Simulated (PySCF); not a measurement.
# C2GdO4 (Gd(ox)): the cost of one run

Method: PBE0, Gd lcecp-0-SVP with ECP54, O def2-SVP, C def2-SVP; scalar-relativistic core potentials, no spin–orbit coupling; program: PySCF 2.14.0.

1 further run of the same task is left out (for a known fault of the program).

## (1) Starting geometry

7 atoms, charge 0, spin multiplicity 1.

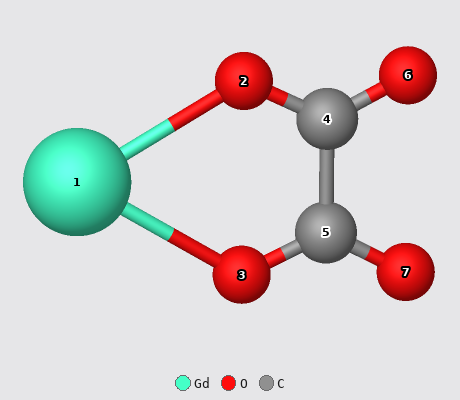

The starting geometry (gadolinium teal, oxygen red, carbon grey); atoms are numbered from 1 in the order of the file.

As a file:

```xyz
7

Gd    0.0000    0.0000    0.0000
O     1.3300    0.0000    2.2718
O    -1.3300    0.0000    2.2718
C     0.7800    0.0000    3.4218
C    -0.7800    0.0000    3.4218
O     1.3500    0.0000    4.5218
O    -1.3500    0.0000    4.5218
```

Formal oxidation states: Gd +2. Ligands: ox is oxalate. Each metal's 8 4f electrons lie in its core potential, so multiplicities, spins and levels count the valence alone. For divalent La, Ce, Gd or Lu the extra electron is normally 5d or 6s, so this core forces an excited configuration.

## (2) SCF at the start, singlet

Contents of run.py (the lines that set the calculation):

```python
mol = gto.M(atom='''
Gd     0.00000     0.00000     0.00000
O      1.33000     0.00000     2.27180
O     -1.33000     0.00000     2.27180
C      0.78000     0.00000     3.42180
C     -0.78000     0.00000     3.42180
O      1.35000     0.00000     4.52180
O     -1.35000     0.00000     4.52180''',
    basis={'Gd': 'lcecp-0-SVP', 'O': 'def2-SVP', 'C': 'def2-SVP'},
    ecp={'Gd': 'lcecp-0-SVP'},
    charge=0, spin=0)
mf = dft.RKS(mol, xc='PBE0')
mf.grids.atom_grid = (50, 194)  # f atoms: unpruned, at least (60, 302)
mf = mf.density_fit()  # fitting sets: Gd AutoAux, O def2-universal-JKFIT, C def2-universal-JKFIT
mf.conv_tol = 1e-08; mf.max_cycle = 55
mf.kernel(dm0)  # dm0: free metal ions and neutral atoms
```

Started as:

```sh
$ OMP_NUM_THREADS=2 python run.py
```

**Question.** How long does this run take on 2 threads of Arm Neoverse V2, shared host, and how much memory does it need?

About 3.9 s, with a peak of 0.6 GiB.
